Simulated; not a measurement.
# TiInPt in the AlB2 type: electron–phonon coupling and resistivity, part 2 of 3

Aim: how strongly do electrons couple to phonons in TiInPt in the AlB2 type, and what resistivity does that give?

DFT PBE, scalar-relativistic, plane waves, PAW.

So far. Step 2 (Rough relaxation): The largest force is now zero by symmetry and the largest stress component 0.039 GPa. Step 3 (Relaxing cell and atoms): The largest force is now zero by symmetry and the largest stress component 0.0014 GPa. The relaxed cell has a = 4.616, c = 2.878 Å (conventional setting).

The structure was built from a prototype and need not be the compound's stable phase.

### Step 4. Relaxing tightly for phonons

No force is left; the cell is relaxed once more with another smearing and tight thresholds.

Contents of input.yaml:

```yaml
crystal:
  lattice:
    - [4.6162263746, 0.0, 0.0]
    - [-2.3081131873, 3.99776931, 0.0]
    - [0.0, 0.0, 2.8776679083]
  atoms:
    - { symbol: Ti, position: [0.0, 0.0, 0.0] }
    - { symbol: In, position: [0.3333333333, 0.6666666667, 0.5] }
    - { symbol: Pt, position: [0.6666666667, 0.3333333333, 0.5] }
kpoints:
  mp_grid: { grid: [6, 6, 10] }
hamiltonian:
  xc: pbe
scf:
  occupations: { method: methfessel_paxton, width: 0.2 }
output:
  forces: true
  stress: true
  eigenvalues: true
relax:
  adjacent_minimum: "off"
  f_tol: 0.001
  max_steps: 60
  cell: { stress_tol: 0.01 }
```

Launch:

```console
$ dft run input.yaml --threads 4 --pin off --max-ram 10240MiB --backend cpu --events-out ev --progress --plain --runs-dir out
```

Numbers of over 12 decimals in the logs are rounded to 6 here.

What it wrote:

```text
[the first part of the log is left out]
  E_vxc        = -526.502122  (∫ρ·V_xc dr)
  E_paw        = -14655.857983  (= ΣΔE_a)
  E_vpaw       = -762.063184  (= ΣTr[D̂ρ^β])
  E_aug_tail   = 0.000344  (compensation charges beyond the density's cutoff)
  E_ewald      = -4980.934723
  E_smearing   = 0.001637  (= −TS)
  E_closure    = 0.000000  (closes the sum)
  Σ components = -20621.883561   (vs F -20621.883561, Δ=0.00e0)
[...]
--- Stress (GPa, compression-positive) ---
        0.001821      -0.000000       0.000000
       -0.000000       0.001821       0.000000
        0.000000       0.000000      -0.003473
  P = ⅓ Tr σ = 0.0001 GPa (0.001 kbar)
--- Band table (eV; the first three rows and the last of 42) ---
[...]
--- Relaxed structure (3 steps of the walk, 2 accepted, 1 SCFs on fresh bases) ---
[...]
cell:  # Å, volume = 53.1088 Å³
    - [4.617600, 0.0, 0.0]
    - [-2.308800, 3.998959, 0.0]
    - [0.0, 0.0, 2.876095]
  atoms:
    - { symbol: Ti, position: [0, 0, 0.0] }
    - { symbol: In, position: [0.333333, 0.666667, 0.5] }
    - { symbol: Pt, position: [0.666667, 0.333333, 0.5] }
```

Run time: 8 s. Hardware: 4 threads of Arm Neoverse V1, shared host; peak memory 0.45 GiB.

Little changed from the start: no atom moved by 0.005 Å and no cell edge by 0.1 %.

This step gave:

```
pressure : 5.64e-5 GPa
```

The largest force is now zero by symmetry and the largest stress component 0.0035 GPa, small enough for phonons.

### Step 5. Phonons: q 2×2×2, k 4×4×6

Couplings are defined for a stable lattice alone, so phonons come first.

Contents of input.yaml:

```yaml
crystal:
  lattice:
    - [4.6175996369, 0.0, 0.0]
    - [-2.3087998185, 3.9989585901, 0.0]
    - [0.0, 0.0, 2.8760954012]
  atoms:
    - { symbol: Ti, position: [0.0, 0.0, 0.0] }
    - { symbol: In, position: [0.3333333333, 0.6666666667, 0.5] }
    - { symbol: Pt, position: [0.6666666667, 0.3333333333, 0.5] }
kpoints:
  mp_grid: { grid: [4, 4, 6] }
hamiltonian:
  xc: pbe
scf:
  occupations: { method: methfessel_paxton, width: 0.2 }
output:
  eigenvalues: true
phonons:
  method: dfpt
  qmesh: [2, 2, 2]
  temperatures: { t_max: 1000, t_step: 50 }
  qpath:
    path:
      - [[0.0, 0.0, 0.0], [0.5, 0.0, 0.0], [0.33333333, 0.33333333, 0.0], [0.0, 0.0, 0.0], [0.0, 0.0, 0.5], [0.5, 0.0, 0.5], [0.33333333, 0.33333333, 0.5], [0.0, 0.0, 0.5]]
      - [[0.5, 0.0, 0.5], [0.5, 0.0, 0.0]]
      - [[0.33333333, 0.33333333, 0.5], [0.33333333, 0.33333333, 0.0]]
    npoints: 10
```

What it wrote:

```text
[...]
Crystal: 3 atoms, lattice volume = 53.109 Å³
Basis set: ecut = 420 eV, 1023 PW (Γ), exchange–correlation on 64×64×40 points (8 copies of the dense FFT grid, shifted against one another)
Bands: 26, of which v1, the nominal top of the filled ones, is band 22 counted from 1 (21 counted from 0)
Symmetry: 12 space group operations
k-points: 16 of 96 (time reversal used)
[...]
SCF iter   1: F=—  HF=-20621.863155 eV  |F-HF|=—  |Δ(HF+E_count)|=         —  Δρ=7.87e-3  dr2=3.09e-2  ethr=1.77e-3  ⟨swp⟩=5.2  Hψ=1464  notcnv=0
[...]
SCF iter   9: F=-20621.857948 eV  HF=-20621.857948 eV  |F-HF|=0.00e0  |Δ(HF+E_count)|=  3.64e-12  S|Δr|=    0.00e0  Δρ=6.51e-8  dr2=2.03e-12  ethr=1.00e-12  ⟨swp⟩=5.0  Hψ=1732  notcnv=0
SCF 1 converged in 9 iterations: F = -20621.857948 eV  dr2 = 2.03e-12
[...]
phonons: the bands overlap, so this run is a metal and interpolates without the dipole-dipole term. If the crystal is really an insulator or semiconductor, its LO-TO splitting is missing
NSCF: frozen V_eff on 16 k-points
[...]
DFPT response loops at q = (0, 0, 0) (fractional): preconditioner auto → Kerker (q_TF=auto, 2.634 Å⁻¹) (partly filled bands, converged f_vac=0.000); β = 1.00, the filter's whole step (`scf.mixing.beta` (0.50) is not read by the response loops under this deck's `scf.mixing.preconditioner`; to damp them name `kerker` or `kerker_dos`, under which they read `scf.mixing.beta`, and type it under 1.00, their step now; both keys bind the ground state too); Broyden in place of MSR1
[...]
SCF converged after 9 iterations
Stability not checked: this state was not tested for a lower state beside it, because cold or Methfessel-Paxton smearing, or corrected tetrahedra, fill the levels in a way that the test cannot read (fill_not_monotonic; see scf.lower_state_search)
Free energy (F): -20621.857948 eV
[...]
Internal energy: -20621.855175 eV  (E = F + TS)
E sigma→0 (E₀):  -20621.857255 eV
Entropy (-TS):   -0.002773 eV (-0.924 meV/atom)
Fermi energy:    16.394915 eV
[...]
--- Band table (eV; the first three rows and the last of 16) ---
  k-point 0: bands = [... 18 lower, 14.3455, 15.1492, 15.1492, 15.4348, 18.3515, 18.3515, 18.3861, 20.5468]
  k-point 1: bands = [... 18 lower, 13.4667, 15.9556, 15.9556, 16.0020, 17.8199, 17.8199, 18.5865, 21.3727]
  k-point 2: bands = [... 18 lower, 13.1848, 16.6674, 16.8657, 16.8657, 17.3380, 17.3380, 19.0942, 19.9555]
  k-point 15: bands = [... 18 lower, 14.0509, 14.8967, 15.8645, 16.0631, 16.8152, 17.6699, 18.8412, 19.6157]
--- Phonons (Γ-DFPT): 6 representative perturbations + reference (Σ response iterations 18) ---
  ASR residual: 9.417e-5 → 0.000e0 eV/Å²; symmetrization residual: 8.771e-6 eV/Å²
  ASR residual per site (eV/Å²): 1.62e-5 9.63e-6 9.42e-5
  Γ frequencies (cm⁻¹): 0.00 0.00 0.00 44.32 143.39 165.13 165.13 211.94 211.94
--- Phonons (arbitrary-q DFPT): 4 irreducible q on the 2×2×2 mesh ---
  q = [0.0000, 0.0000, 0.0000] (star 1, of the zone-centre solve; hermiticity 1.45e-6, symmetrization 1.97e-10): -0.00 0.00 0.00 44.32 143.39 165.13 165.13 211.94 211.94
  q = [0.0000, 0.0000, -0.5000] (star 1, 6 solved perturbations in 132 linear systems a pass and spin channel, the states on 28 of 96 k-point pairs; hermiticity 3.56e-6, symmetrization 1.93e-6): 44.85 44.85 113.16 152.84 152.84 183.28 187.37 187.37 234.08
  q = [0.0000, -0.5000, 0.0000] (star 3, 9 solved perturbations on 28 of 96 k-point pairs; hermiticity 2.25e-4, symmetrization 1.07e-4): 24.88 42.11 59.91 90.95 128.71 145.21 149.96 195.38 223.35
[...]
sum rule: each row above includes the acoustic sum rule's correction from the zone centre's row sums; it moved no ω² by more than (0.36 cm⁻¹)²
  mesh force constants: q→R imaginary residual 1.54e-17; ASR residual 9.417e-5 → 0.000e0 eV/Å²; symmetrization residual 7.994e-15 eV/Å²
  interpolated dispersion: 93 rows × 9 modes
  density of states and harmonic sums: on the 16×16×22 q-mesh, interpolated from the force constants of a 2×2×2 supercell (no non-analytic term)
  largest difference from the sums on the solved wave vectors: F 6.28e-2 eV, S 9.50e-5 and C_V 3.23e-5 eV/K
  zero-point energy: 0.075005 eV/cell   skipped modes (ω ≤ 0): 3   left out of the sums: 5.92e-5 of the cell's modes: C_V's classical limit lies that fraction below 3 k_B per atom; for a crystal, a wire or a layer, F and S can be off by more, and a phonons.interpolated_qmesh denser along its periods is the remedy for the sampling
```

Elapsed: 40 s, on 4 threads; peak memory 0.54 GiB.

Reading the cycles: dr2 is the Hartree energy of the density residual (eV), the measure of convergence; HF is the Harris–Foulkes estimate of the energy, which meets the free energy F at convergence.

Numbers from this step:

| Item | Value |
| --- | --- |
| zero point energy | 0.07501 eV/cell |
| share of imaginary modes in the plain interpolation between solved wavevectors | 0 |
| highest frequency, solved or plainly interpolated | 234.1 cm⁻¹ |
| Debye temperature (second moment) | 271 K |

Solved on the 2×2×2 mesh alone; all other wavevectors are interpolated. The phonon branches at the labelled points (cm⁻¹):

```tsv
point	branch 1	branch 2	branch 3	branch 4	branch 5	branch 6	branch 7	branch 8	branch 9
Γ	0	0	0	44	143	165	165	212	212
M	25	42	60	91	129	145	150	195	223
K	24	45	63	107	107	126	169	204	215
Γ	0	0	0	44	143	165	165	212	212
A	45	45	113	153	153	183	187	187	234
L	56	104	120	156	156	160	185	192	214
H	32	120	122	152	162	162	182	184	215
A	45	45	113	153	153	183	187	187	234
jump to L	56	104	120	156	156	160	185	192	214
M	25	42	60	91	129	145	150	195	223
jump to H	32	120	122	152	162	162	182	184	215
K	24	45	63	107	107	126	169	204	215
```

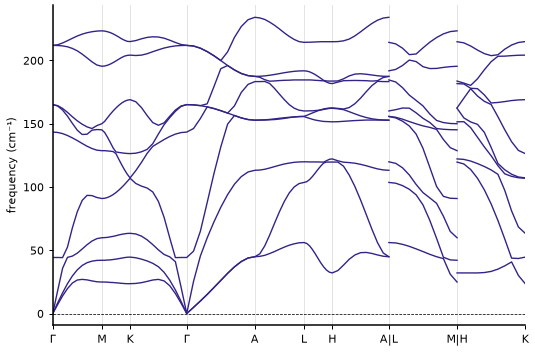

Phonon branches along the path.

Lowest modes at the softest wavevector of the mesh. The modes at q = (0.000, 0.500, 0.000) (shares of kinetic energy by element, %):

```tsv
mode	frequency (cm⁻¹)	Ti %	In %	Pt %
1	24.9	0	0	100
2	42.1	4	34	62
3	59.9	4	96	0
4	90.9	14	15	71
5	128.7	96	4	0
6	145.2	64	14	22
```

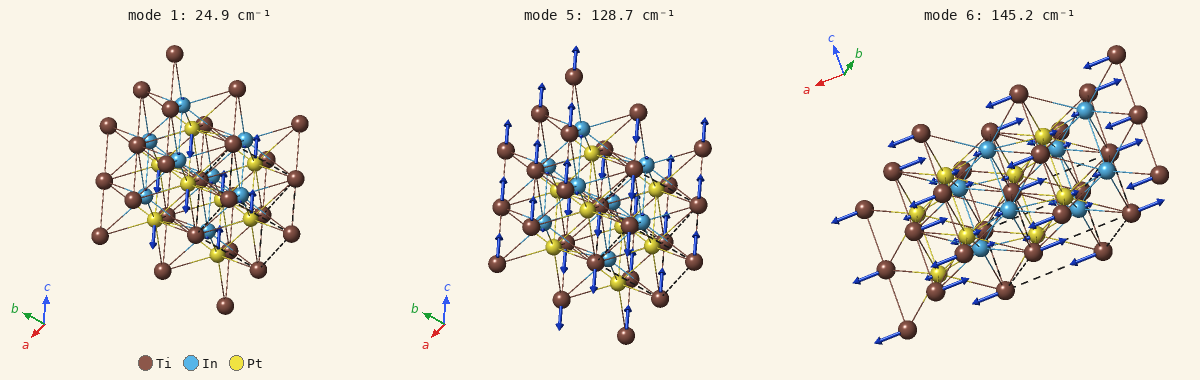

Displacement patterns of modes 1, 5 and 6 at q = (0.000, 0.500, 0.000); arrows are exaggerated. 2×2×2 cells are drawn. Some periodic images of atoms are drawn too.

Among the solved wavevectors the lowest mode, translations apart, is 24.9 cm⁻¹, so these are real on this k mesh.

### Step 6. Coupling and resistivity: q 2×2×2, k 4×4×6, scattering 8×8×8

A first run on coarse meshes.

input.yaml, as its differences from that of step 5:

```diff
@@ -27 +27,6 @@
     npoints: 10
+  electrical_resistivity:
+    mesh: [8, 8, 8]
+    temperatures: [20.0, 50.0, 77.0, 100.0, 150.0, 200.0, 300.0, 400.0, 600.0, 800.0]
+  superconductivity: { mesh: [8, 8, 8], eliashberg_equations: false }
+  electron_occupations: "off"
```

What it wrote:

```text
[...]
Crystal: 3 atoms, lattice volume = 53.109 Å³
Basis set: ecut = 420 eV, 1023 PW (Γ), exchange–correlation on 64×64×40 points (8 copies of the dense FFT grid, shifted against one another)
Bands: 26, of which v1, the nominal top of the filled ones, is band 22 counted from 1 (21 counted from 0)
Symmetry: 12 space group operations
k-points: 16 of 96 (time reversal used)
[...]
SCF iter   1: F=—  HF=-20621.863155 eV  |F-HF|=—  |Δ(HF+E_count)|=         —  Δρ=7.87e-3  dr2=3.09e-2  ethr=1.77e-3  ⟨swp⟩=5.2  Hψ=1464  notcnv=0
[...]
SCF iter   9: F=-20621.857948 eV  HF=-20621.857948 eV  |F-HF|=0.00e0  |Δ(HF+E_count)|=  3.64e-12  S|Δr|=    0.00e0  Δρ=6.51e-8  dr2=2.03e-12  ethr=1.00e-12  ⟨swp⟩=5.0  Hψ=1732  notcnv=0
SCF 1 converged in 9 iterations: F = -20621.857948 eV  dr2 = 2.03e-12
[...]
SCF iter   1: F=—  HF=-20621.863155 eV  |F-HF|=—  |Δ(HF+E_count)|=         —  Δρ=7.87e-3  dr2=3.09e-2  ethr=1.77e-3  ⟨swp⟩=5.2  Hψ=1464  notcnv=0
[...]
SCF iter   9: F=-20621.857948 eV  HF=-20621.857948 eV  |F-HF|=7.28e-12  |Δ(HF+E_count)|=  3.64e-12  S|Δr|=    0.00e0  Δρ=6.54e-8  dr2=2.07e-12  ethr=1.00e-12  ⟨swp⟩=3.0  Hψ=957  notcnv=0
SCF 2 converged in 9 iterations: F = -20621.857948 eV  dr2 = 2.07e-12
[...]
SCF converged after 9 iterations
[...]
Free energy (F): -20621.857948 eV
[...]
Internal energy: -20621.855175 eV  (E = F + TS)
E sigma→0 (E₀):  -20621.857255 eV
Entropy (-TS):   -0.002773 eV (-0.924 meV/atom)
Fermi energy:    16.394915 eV
[...]
--- Band table (eV; the first three rows and the last of 16) ---
  k-point 0: bands = [... 18 lower, 14.3455, 15.1492, 15.1492, 15.4348, 18.3515, 18.3515, 18.3861, 20.5468]
  k-point 1: bands = [... 18 lower, 13.4667, 15.9556, 15.9556, 16.0020, 17.8199, 17.8199, 18.5865, 21.3727]
  k-point 2: bands = [... 18 lower, 13.1848, 16.6674, 16.8657, 16.8657, 17.3380, 17.3380, 19.0942, 19.9555]
  k-point 15: bands = [... 18 lower, 14.0509, 14.8967, 15.8645, 16.0631, 16.8152, 17.6699, 18.8412, 19.6157]
[...]
ASR residual: 2.608e-5 → 0.000e0 eV/Å²; symmetrization residual: 5.214e-7 eV/Å²
  ASR residual per site (eV/Å²): 9.07e-6 1.55e-5 2.61e-5
  Γ frequencies (cm⁻¹): 0.00 0.00 0.00 44.32 143.39 165.13 165.13 211.94 211.94
--- Phonons (arbitrary-q DFPT): 4 irreducible q on the 2×2×2 mesh ---
[...]
interpolated dispersion: 93 rows × 9 modes
[...]
--- Electrical resistivity: potentials and phonons of a 2×2×2 supercell ---
  scattering by harmonic phonons alone, with no dipole-dipole term; scattering by other electrons, impurities, surfaces and spin disorder is left out, and so is spin–orbit coupling
  the resistivity is that of a variational response, whose dependence on the energy is improved iteratively
  at the Fermi level of each mesh (of a tensor a third of its trace):
           mesh   spin    states/(eV spin)  plasma energy (eV)         λ      λ_tr    ħω_log (meV)
          8×8×8                     0.9194              4.1261    0.5274    0.6171          10.472
          4×4×4                     0.7720              2.8812    0.3232    0.3752          11.353
  resistivity on the deck's mesh, µΩ·cm:
     T (K)       trace/3  mesh converged            xx            yy            zz    lowest order   relaxation time
     20.00     6.9608e-1              no     9.2804e-1     9.2805e-1     2.3215e-1       9.1326e-1         7.1261e-1
     50.00      4.4702e0              no      5.7923e0      5.7923e0      1.8261e0        5.0566e0          4.3970e0
     77.00      9.3674e0              no      1.1912e1      1.1912e1      4.2776e0        1.0057e1          9.0605e0
    100.00      1.3858e1              no      1.7450e1      1.7450e1      6.6721e0        1.4513e1          1.3310e1
    150.00      2.3448e1              no      2.9265e1      2.9265e1      1.1814e1        2.4074e1          2.2404e1
    200.00      3.2678e1              no      4.0658e1      4.0658e1      1.6717e1        3.3382e1          3.1182e1
    300.00      5.0577e1              no      6.2753e1      6.2753e1      2.6224e1        5.1571e1          4.8225e1
    400.00      6.8189e1              no      8.4447e1      8.4447e1      3.5672e1        6.9554e1          6.5006e1
    600.00      1.0347e2              no      1.2772e2      1.2772e2      5.4979e1        1.0582e2          9.8665e1
    800.00      1.3937e2              no      1.7145e2      1.7145e2      7.5228e1        1.4315e2          1.3295e2
  mean free path at 20 K (of a tensor a third of its trace): 323 nm by what each carries, 260 by the Fermi surface alone
  Hall coefficient in a weak field at 20 K (a third of the trace): 2.419e-10 m³/C (how far it moves between the two finest meshes is not known); by each state's relaxation time: 2.507e-10 m³/C; by a constant relaxation time: 3.350e-10 m³/C
[...]
the resistivity times a path that all electrons share, by the Fermi surface of the deck's mesh alone (a third of the trace): 1.677e-15 Ω·m²
  not converged in the mesh (λ; λ_tr; the resistivity at 20 K by 24.26 %; the resistivity at 50 K by 24.42 %; the resistivity at 77 K by 44.80 %; the resistivity at 100 K by 55.27 %; the resistivity at 150 K by 66.29 %; the resistivity at 200 K by 70.85 %; the resistivity at 300 K by 74.98 %; the resistivity at 400 K by 77.66 %; the resistivity at 600 K by 82.27 %; the resistivity at 800 K by 85.83 %): between neighb [...]
  vibrations of 8 cells: unjudged by the run; compare a larger repeat
  the changes of the potential over all sites missed a rigid shift's by 0.00 % (the site terms' by 0.07 %)
  between the force constants' wavevectors the phonons are obtained by Fourier interpolation alone: phonons.electron_occupations is off
--- Superconductivity: potentials and phonons of a 2×2×2 supercell ---
  pairing by harmonic phonons, in the closed forms alone; spin fluctuations are left out, and so is spin–orbit coupling
           mesh         λ    ħω_log (meV)  μ* declared at (meV)
          8×8×8    0.5274          10.472               15.110
          4×4×4    0.3232          11.353               16.120
  λ by the species' shares of the modes' patterns: Ti 0.1689, In 0.1279, Pt 0.2306
  transition temperature on the deck's mesh (K), isotropic and anisotropic, restricted to the Fermi surface (FSR) and over the full bandwidth (FBW), and the last with the density of states resolved in a narrower window:
        μ*   McMillan   Allen–Dynes      iso. FSR      iso. FBW    aniso. FSR    aniso. FBW  narrow window
      0.08      2.332         2.401             -             -             -             -              -
      0.10      1.810         1.858             -             -             -             -              -
      0.12      1.354         1.387             -             -             -             -              -
      0.13      1.152         1.179             -             -             -             -              -
      0.14      0.968         0.990             -             -             -             -              -
      0.16      0.654         0.668             -             -             -             -              -
      0.20      0.236         0.240             -             -             -             -              -
  not judged without the Eliashberg equations: between neighbouring meshes, the two finest first, λ moves by 38.71 %
  vibrations of 8 cells: unjudged by the run; compare a larger repeat
[...]
```

Wall time 79 s (4 threads); peak memory 0.7 GiB; 4.8 min of CPU time.

This step gave:

- resistivity at 300 K: 50.58 μΩ cm, mean of the axes
- coupling constant λ: 0.5274
- density of states at the Fermi level: 0.9194 states/eV a spin and cell
- log mean phonon energy ħω_log: 10.47 meV
- transport coupling constant λ_tr: 0.5907, 0.5907, 0.67 (xx, yy, zz)
- Drude plasma energy: 3.305, 3.305, 5.407 eV (xx, yy, zz)
- resistivity times mean free path: 21.47, 21.47, 7.379 × 10⁻¹⁶ Ω m² (xx, yy, zz)
- second-moment phonon energy ħω₂: 15.11 meV

Resistivity, by row:

```tsv
T (K)	ρ_xx (μΩ cm)	ρ_yy	ρ_zz	ρ by Ziman's lowest order, mean	ρ by relaxation times, mean	within 2 % of the coarser mesh
20	0.928	0.928	0.2321	0.9133	0.7126	no
50	5.792	5.792	1.826	5.057	4.397	no
77	11.91	11.91	4.278	10.06	9.061	no
100	17.45	17.45	6.672	14.51	13.31	no
150	29.27	29.27	11.81	24.07	22.4	no
200	40.66	40.66	16.72	33.38	31.18	no
300	62.75	62.75	26.22	51.57	48.22	no
400	84.45	84.45	35.67	69.55	65.01	no
600	127.7	127.7	54.98	105.8	98.66	no
800	171.4	171.4	75.23	143.1	133	no
```

By its own test the run is not converged in the mesh. λ = 0.527 and 50.6 μΩ cm at 300 K. The run's own test puts 75 % between its two finest meshes on the component of the resistivity at 300 K that moves most, so it is not converged. By the run's own test λ moves by 39 % between its two finest scattering meshes.

(Part 2 of 3 ends here.)

[Logs are printed without paths, hosts, clocks, repeated set-up lines and the standing remarks that a program may print on its own settings, such as how far it seeks lower states.]

[Hosts, paths, dates, database ids (printed as entryN), source tags and the programs' standing remarks are cut or masked in the printed files.]
